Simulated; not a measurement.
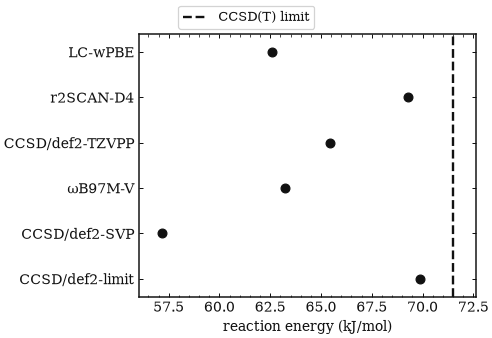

Electronic reaction energy of C₂H₄AlI ([I][Al]1[CH2][CH2]1) + NH₃ (N) → C₂H₆AlN ([NH2][Al]1[CH2][CH2]1) + HI (I) (SMILES in brackets) at several levels (functionals in def2-TZVPP unless a basis is named), isolated molecules at PBE0-D4 triple-zeta geometries, minima by their frequencies, no zero-point or thermal terms. The line is frozen-core CCSD(T) at the basis limit (MP2 extrapolated from triple and quadruple zeta, plus CCSD(T) less MP2 in a smaller set). No dispersion term is added to LC-wPBE. The distance of CCSD/def2-TZVPP and CCSD/def2-SVP to the limit includes basis error. Core potentials past Kr. The limit lies 4.4 kJ/mol from CCSD(T)/def2-TZVPP, so the line itself is uncertain by a part of that.

Q: What range do the values span, the line included?

A: From 57.2 kJ/mol (CCSD/def2-SVP) to 71.5 kJ/mol (CCSD(T) limit).

Q: Give the values.

A:
| level | kJ/mol | less CCSD(T) limit |
| --- | --- | --- |
| LC-wPBE | 62.6 | −8.9 |
| r2SCAN-D4 | 69.3 | −2.2 |
| CCSD/def2-TZVPP | 65.4 | −6.1 |
| ωB97M-V | 63.2 | −8.3 |
| CCSD/def2-SVP | 57.2 | −14.3 |
| CCSD/def2-limit | 69.9 | −1.6 |
| CCSD(T) limit | 71.5 | 0.0 |

Caveats: outer-core shells are correlated without core-valence functions, which makes the correlated values less sure; spin-orbit coupling is left out, and with I it can shift these values.
